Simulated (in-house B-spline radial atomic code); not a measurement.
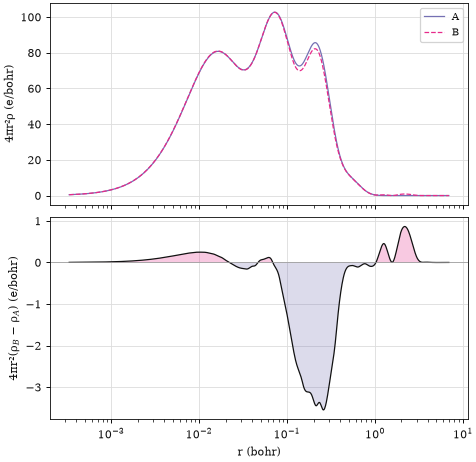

Nd²⁹⁺ (Z = 60, 31 electrons) was computed in two configurations: [Ar] 3d10 4s1 4p2 (open shells shared over both j by 2j + 1); [Ar] 3d9 4s2 4p1 7s1 (open shells shared over both j by 2j + 1). Level of theory: Dirac-Hartree-Fock, average of configuration, Fermi nucleus, basis-set limit. Computed with an in-house B-spline radial code.

The plot shows both radial densities and the radial density of run B less that of run A; on the logarithmic r axis, areas aren't charges.

**Which run is A and which is B? Where does the charge move?**

A is [Ar] 3d10 4s1 4p2 (open shells shared over both j by 2j + 1); B is [Ar] 3d9 4s2 4p1 7s1 (open shells shared over both j by 2j + 1). B holds 0.89 electrons more than A where the difference is positive (most at r = 2.2 bohr) and 0.89 electrons fewer where it is negative (most at r = 0.26 bohr), with no net change. The energy of B less that of A is 1585 eV.

Of two timed runs behind this, the shorter needed 0.5 s of wall time and the longer 0.64 s, on one thread (processor not recorded).
